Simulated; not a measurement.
# The potential across Pt(320)

A slab of Pt(320) between vacuum on both sides (PBE, 10 × 10 k-points in the plane). The curve is the electrostatic potential energy of an electron, averaged over planes parallel to the surface; zero is the Fermi level.

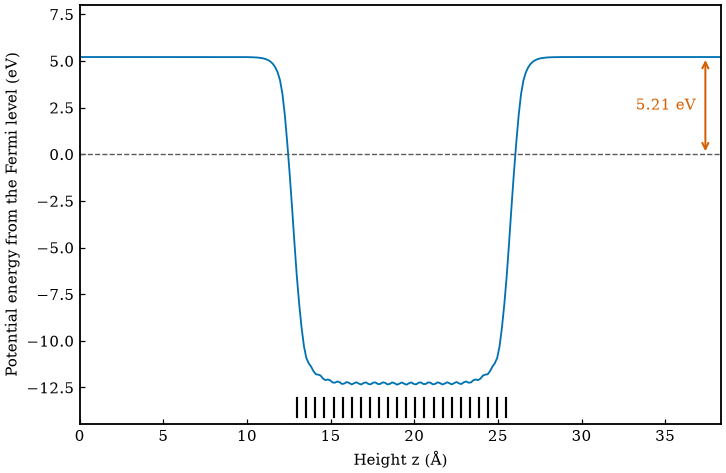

Away from the slab the potential is flat, and its height above the Fermi level is the work function: 5.21 eV on both faces. The ticks at the foot mark the 24 atomic layers, 12.5 Å from the first to the last. Near the atoms the curve depends on how their cores are smoothed; only its flat parts count here.

Values given without a source come from calculations.

The run (SCF, PBE, Pt, 24 atoms, k-mesh 10×10×1, cutoff 420 eV) took 2.3 min on 8 threads of Intel Xeon Platinum 8581C at 2.30GHz (Emerald Rapids), shared host.
